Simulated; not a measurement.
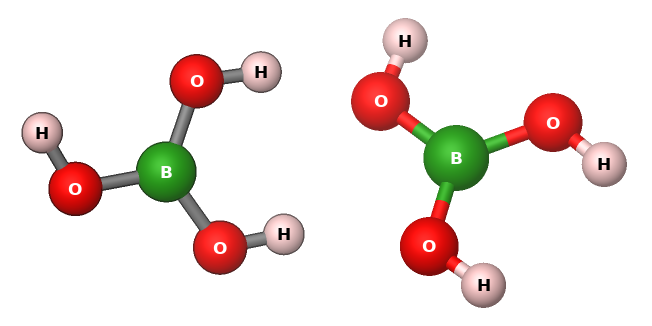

Two views of one molecule.

The geometry was computed by an optimisation with PBE0-D4/def2-TZVP. No frequency run is at hand to confirm it as a minimum.

Identify the structure.

The molecule is BH3O3. The point group is Cs. All atoms lie on one plane. Coordination: 3 O bent; 1 B trigonal planar.

More results for the same structure follow; atom numbers are the same in all pictures, views and colours differ.

**Geometry**

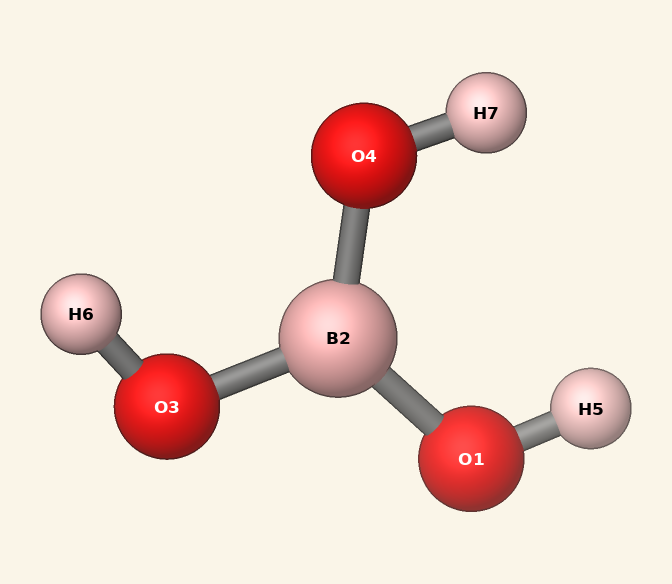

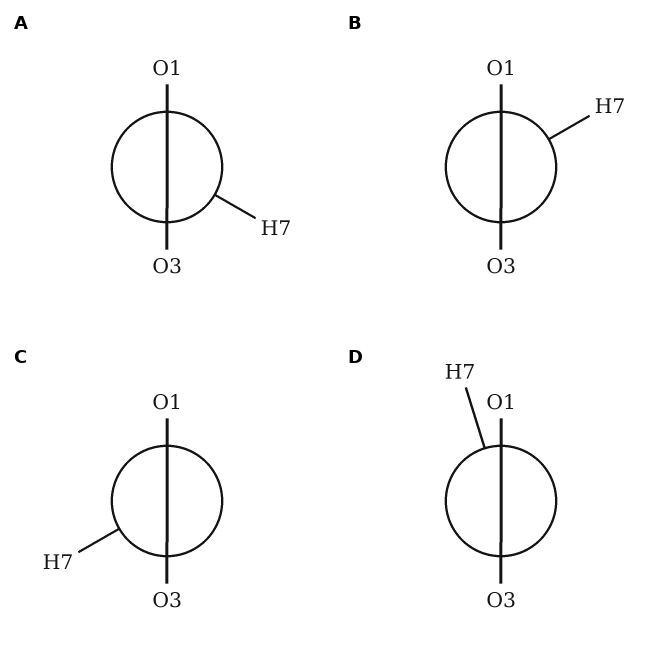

Distant atoms are faded towards the background colour. Bonds that would overlap in a projection are set slightly apart. No frequency run is at hand to confirm it as a minimum.

> Which Newman projection shows the view along B2–O4, with B2 in front?

D. The torsion angle O1–B2–O4–H7 is 0°, synperiplanar (eclipsed).

**Electronic properties**

No frequency run is at hand to confirm it as a minimum. Method: RKS PBE0-D4/def2-TZVPP.

Computed properties:

- HOMO energy (Kohn–Sham orbital): −9.19 eV
- LUMO energy (Kohn–Sham orbital): 0.14 eV
- HOMO–LUMO gap: 9.32 eV
- dispersion correction: −6.7 kJ/mol

**Dipole moment**

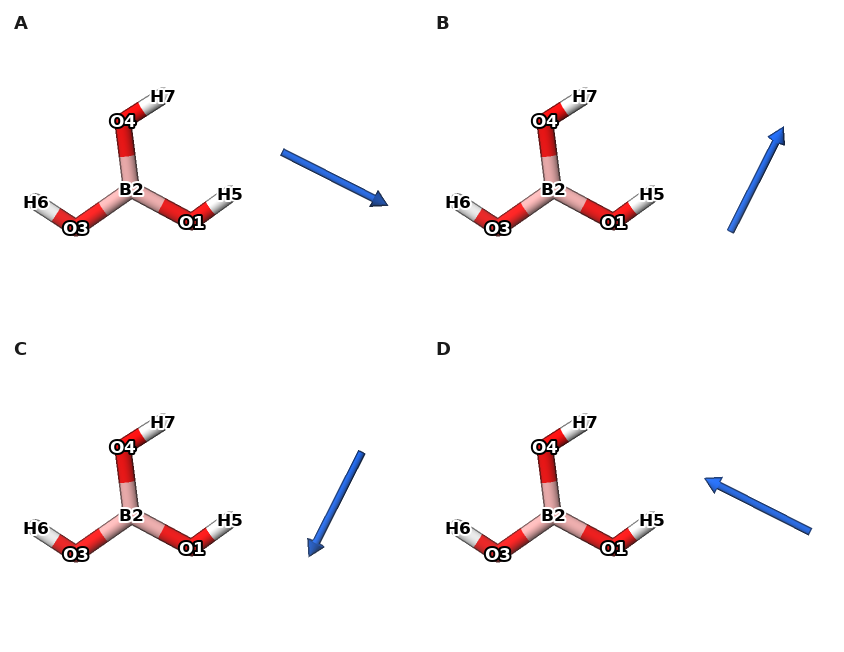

The same molecule four times, each with an arrow. No frequency run is at hand to confirm it as a minimum. Method: RKS PBE0-D4/def2-TZVP.

> Which arrow points along the dipole moment, from the negative to the positive end?

B. The dipole moment is 3.03 D; it points from the side of O3, H6 to the side of H7 (the outermost atoms at the two ends).

**Charges**

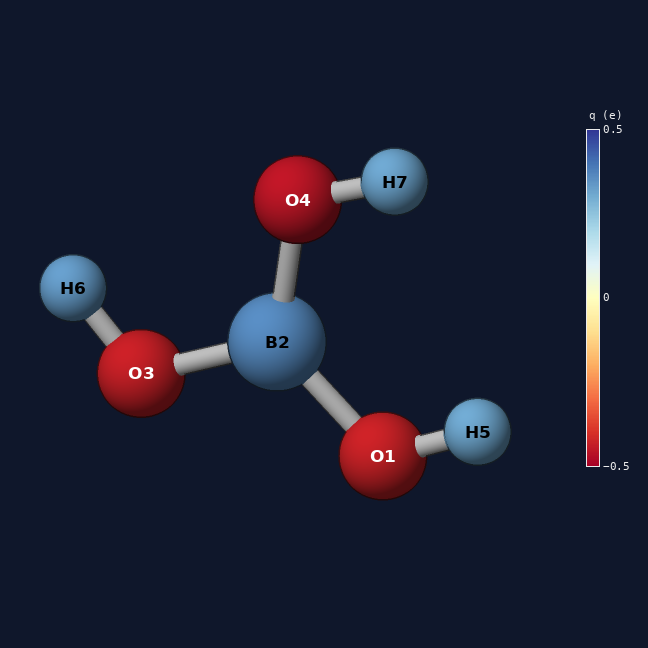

Atoms are coloured by their Mulliken charges. No frequency run is at hand to confirm it as a minimum. Properties computed with RKS PBE0-D4/def2-TZVP.

Give the Mulliken charges atom by atom.

| atom | value (e) |
| --- | --- |
| O1 | −0.43 |
| B2 | 0.36 |
| O3 | −0.43 |
| O4 | −0.45 |
| H5 | 0.31 |
| H6 | 0.33 |
| H7 | 0.31 |

Mulliken values depend strongly on the basis set and can even reverse the polarity of a bond.

Wall time of the runs with 7 atoms in the input: PBE0-D4/def2-TZVPP, 2.5 s; PBE0-D4/def2-TZVP, 21 s. They ran on 2 threads of Intel Xeon Platinum 8259CL. Launch command: `dft run in.yaml --threads 2 --pin off --events-out ev --progress --plain --max-ram 4352MiB`. This isn't a like-for-like benchmark. The hosts were shared, and the program was a development build.
